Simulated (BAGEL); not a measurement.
# doublet GeS− at 5 levels

Wanted: a comparison of 5 runs (UHF/STO-3G, ROHF/6-31G*, UHF/6-31G*, ROHF/aug-cc-pVTZ, UHF/aug-cc-pVTZ) of doublet GeS−. 

The calculation is run with BAGEL 1.2.2.

12 further runs of the same task are left out: 2 that didn't finish, 10 set aside as unsound or not needed.

### 1 The structure to begin with

GeS−: 2 atoms, total charge -1, spin state doublet. SMILES of the parent species: `[S+]#[Ge-]`. The bond length is the one measured for the parent species. That shape belongs to the parent species and isn't relaxed for this state.

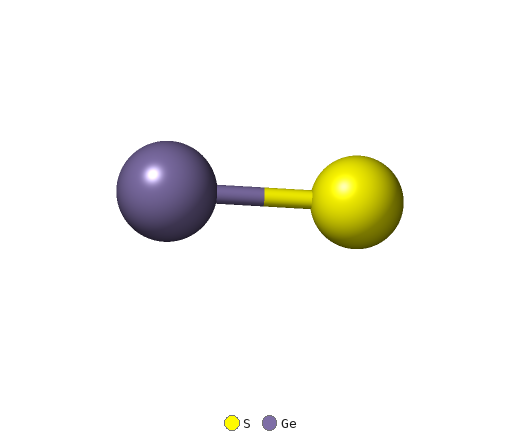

Viewed from a chosen angle; sulfur yellow, germanium purple.

### 2 A single-point energy at UHF/STO-3G (density fitting with qzvpp-jkfit) (run 1)

Contents of hf.json:

```json
{ "bagel": [

{
  "title": "molecule",
  "basis": "sto-3g",
  "df_basis": "qzvpp-jkfit",
  "angstrom": true,
  "geometry": [
    { "atom": "S", "xyz": [    0.000000,    0.000000,    0.000000 ] },
    { "atom": "Ge", "xyz": [    0.000000,    0.000000,    2.012086 ] }
  ]
},
{
  "title": "uhf",
  "charge": -1,
  "nopen": 1
},
{
  "title": "print",
  "file": "orbitals.molden",
  "orbitals": true
}

]}
```

Started as:

```bash
BAGEL_NUM_THREADS=1 BAGEL hf.json > hf.out
```

Standard output:

```text
* using 1 threads per process

  ===============================================================
  ===============================================================

  *** Geometry ***

  { "atom" : "S", "xyz" : [      0.000000,      0.000000,      0.000000 ] },
  { "atom" : "Ge", "xyz" : [      0.000000,      0.000000,      3.802291 ] },

  Number of auxiliary basis functions:      394

  Since a DF basis is specified, we compute 2- and 3-index integrals:
    o Being stored without compression. Storage requirement is 0.002 GB

  Number of basis functions:       27
  Number of electrons      :       48

    * METHOD: MOLECULE                             0.15

  *** Open-shell HF ***

  === Nuclear Repulsion ===
   134.6556418876

      * DIIS with orbital gradients will be used.

  === UHF iteration (sto-3g) ===
      0      -2444.67105508          0.01952873           0.04
      1      -2444.70019339          0.01244409           0.05
      2      -2444.71042812          0.00635771           0.04
      3      -2444.71424453          0.00072421           0.04
      4      -2444.71462171          0.00031968           0.04
      5      -2444.71491834          0.00017826           0.04
      6      -2444.71519229          0.00013573           0.04
      7      -2444.71553433          0.00013360           0.04
      8      -2444.71568377          0.00013075           0.05
      9      -2444.71591835          0.00016623           0.04
     10      -2444.71370991          0.00107849           0.04
     11      -2444.71363234          0.00113722           0.04
     12      -2444.71434886          0.00068588           0.04
     13      -2444.71637465          0.00053562           0.05
     14      -2444.71260074          0.00204940           0.04
     15      -2444.71358662          0.00112316           0.04
[... 34 lines of this table left out ...]
     50      -2444.71737796          0.00002942           0.04
     51      -2444.71738307          0.00000804           0.04
     52      -2444.71738301          0.00000248           0.04
     53      -2444.71738323          0.00000113           0.04
     54      -2444.71738327          0.00000028           0.04
     55      -2444.71738327          0.00000015           0.05
     56      -2444.71738327          0.00000001           0.05
     57      -2444.71738327          0.00000000           0.04
    * SCF iteration converged.

    * S^2 (UHF) is 1.0421

    * Permanent dipole moment:
           (    0.000000,    -0.000000,    -0.171300) a.u.

    * METHOD: UHF                                  2.60

    * METHOD: PRINT                                0.00

  ===============================================================
```

It took 2.9 s on 1 thread of Arm Neoverse N1, shared host.

### 3 A single-point energy at ROHF/6-31G(d) (density fitting with qzvpp-jkfit, spherical functions) (run 2)

Contents of input.json:

```json
{ "bagel": [

{
  "title": "molecule",
  "basis": "6-31gs.json",
  "df_basis": "qzvpp-jkfit",
  "angstrom": true,
  "geometry": [
    { "atom": "S", "xyz": [    0.000000,    0.000000,    0.000000 ] },
    { "atom": "Ge", "xyz": [    0.000000,    0.000000,    2.012086 ] }
  ]
},
{ "title": "rohf", "charge": -1, "nopen": 1 },
{ "title": "print", "file": "orbitals.molden", "orbitals": true }

]}
```

The basis set 6-31G* is read from a file made from the Basis Set Exchange's data (not shown).

Started as:

```bash
BAGEL_NUM_THREADS=1 BAGEL input.json > input.out
```

Standard output:

```text
* using 1 threads per process

  ===============================================================
  ===============================================================

  *** Geometry ***

  { "atom" : "S", "xyz" : [      0.000000,      0.000000,      0.000000 ] },
  { "atom" : "Ge", "xyz" : [      0.000000,      0.000000,      3.802291 ] },

  Number of auxiliary basis functions:      394

  Since a DF basis is specified, we compute 2- and 3-index integrals:
    o Being stored without compression. Storage requirement is 0.008 GB

  Number of basis functions:       50
  Number of electrons      :       48

    * METHOD: MOLECULE                             0.21

  *** Open-shell HF ***

  === Nuclear Repulsion ===
   134.6556418876

      * DIIS with orbital gradients will be used.

  === ROHF iteration (6-31gs.json) ===
      0      -2472.57112671          0.01696586           0.09
      1      -2472.60693023          0.01086174           0.09
      2      -2472.61655932          0.00587674           0.09
      3      -2472.62111263          0.00089210           0.08
      4      -2472.62120204          0.00041296           0.09
      5      -2472.62124595          0.00013119           0.09
      6      -2472.62125920          0.00006019           0.09
      7      -2472.62126400          0.00002488           0.08
      8      -2472.62126567          0.00000845           0.09
      9      -2472.62126692          0.00000335           0.09
     10      -2472.62126712          0.00000168           0.09
     11      -2472.62126710          0.00000046           0.08
     12      -2472.62126713          0.00000020           0.09
     13      -2472.62126714          0.00000005           0.09
     14      -2472.62126713          0.00000002           0.08
     15      -2472.62126713          0.00000001           0.08
    * SCF iteration converged.

    * S^2 (ROHF) is 0.7500

    * Permanent dipole moment:
           (   -0.000000,    -0.000000,    -0.743741) a.u.

    * METHOD: ROHF                                 1.58

    * METHOD: PRINT                                0.01

  ===============================================================
```

It took 2 s on 1 thread of Arm Neoverse N1, shared host.

Runs 3 to 4 aren't shown in full; the table further down has their settings and results.

### 4 A single-point energy at UHF/aug-cc-pVTZ (density fitting with qzvpp-jkfit) (run 5)

Contents of hf.json:

```json
{ "bagel" : [

{
  "title" : "molecule",
  "basis" : "aug-cc-pvtz.json",
  "df_basis" : "qzvpp-jkfit",
  "angstrom" : true,
  "geometry" : [
    { "atom" : "S", "xyz" : [    0.000000,    0.000000,    0.000000 ] },
    { "atom" : "Ge", "xyz" : [    0.000000,    0.000000,    2.012086 ] }
  ]
},
{ "title" : "uhf", "charge" : -1, "nopen" : 1 },
{ "title" : "print", "file" : "orbitals.molden", "orbitals" : true }

]}
```

The basis set aug-cc-pVTZ is read from a file made from the Basis Set Exchange's data (not shown).

Started as:

```bash
BAGEL_NUM_THREADS=1 BAGEL hf.json > hf.out
```

Standard output:

```text
* using 1 threads per process

  ===============================================================
  ===============================================================

  *** Geometry ***

  { "atom" : "S", "xyz" : [      0.000000,      0.000000,      0.000000 ] },
  { "atom" : "Ge", "xyz" : [      0.000000,      0.000000,      3.802291 ] },

  Number of auxiliary basis functions:      394

  Since a DF basis is specified, we compute 2- and 3-index integrals:
    o Being stored without compression. Storage requirement is 0.037 GB

  Number of basis functions:      109
  Number of electrons      :       48

    * METHOD: MOLECULE                             0.37

  *** Open-shell HF ***

  === Nuclear Repulsion ===
   134.6556418876

      * DIIS with orbital gradients will be used.

  === UHF iteration (aug-cc-pvtz.json) ===
      0      -2472.85701020          0.02630024           0.21
      1      -2472.94884983          0.01785318           0.21
      2      -2472.98038572          0.00996111           0.21
      3      -2472.99716474          0.00099192           0.21
      4      -2472.99750618          0.00044549           0.21
      5      -2472.99759400          0.00010496           0.21
      6      -2472.99760883          0.00004914           0.21
      7      -2472.99761347          0.00002650           0.21
      8      -2472.99761560          0.00001207           0.21
      9      -2472.99761660          0.00000617           0.21
     10      -2472.99761717          0.00000287           0.21
     11      -2472.99761745          0.00000135           0.21
     12      -2472.99761755          0.00000087           0.21
     13      -2472.99761766          0.00000059           0.21
     14      -2472.99761772          0.00000037           0.21
     15      -2472.99761775          0.00000018           0.21
     16      -2472.99761776          0.00000012           0.21
     17      -2472.99761776          0.00000008           0.22
     18      -2472.99761776          0.00000005           0.21
     19      -2472.99761776          0.00000003           0.21
     20      -2472.99761776          0.00000002           0.21
     21      -2472.99761776          0.00000001           0.22
     22      -2472.99761776          0.00000001           0.22
    * SCF iteration converged.

    * S^2 (UHF) is 0.7690

    * Permanent dipole moment:
           (   -0.000000,    -0.000000,    -0.538224) a.u.

    * METHOD: UHF                                  5.31

    * METHOD: PRINT                                0.04

  ===============================================================
```

It took 6 s on 1 thread of Arm Neoverse N1, shared host; peak memory 0.13 GiB.

### 5 The series

```csv
run,level,energy (Eh),⟨S²⟩,wall time
1,UHF/STO-3G (density fitting with qzvpp-jkfit),-2444.717383,1.042,2.9 s
2,"ROHF/6-31G* (density fitting with qzvpp-jkfit, spherical functions)",-2472.621267,0.750,2 s
3,"UHF/6-31G* (density fitting with qzvpp-jkfit, spherical functions)",-2472.624337,0.764,2.2 s
4,ROHF/aug-cc-pVTZ (density fitting with qzvpp-jkfit),-2472.993848,0.750,5.1 s
5,UHF/aug-cc-pVTZ (density fitting with qzvpp-jkfit),-2472.997618,0.769,6 s
```

### 6 Results

| quantity | value |
| --- | --- |
| run 5: total energy | -2472.99762 Eh |
| run 5: ⟨S²⟩ | 0.769 |

In run 1 the basis is minimal, so the values are rough. Spin contamination of the reference: run 1 ⟨S²⟩ = 1.04. All runs together took 18 s, the longest 6 s.
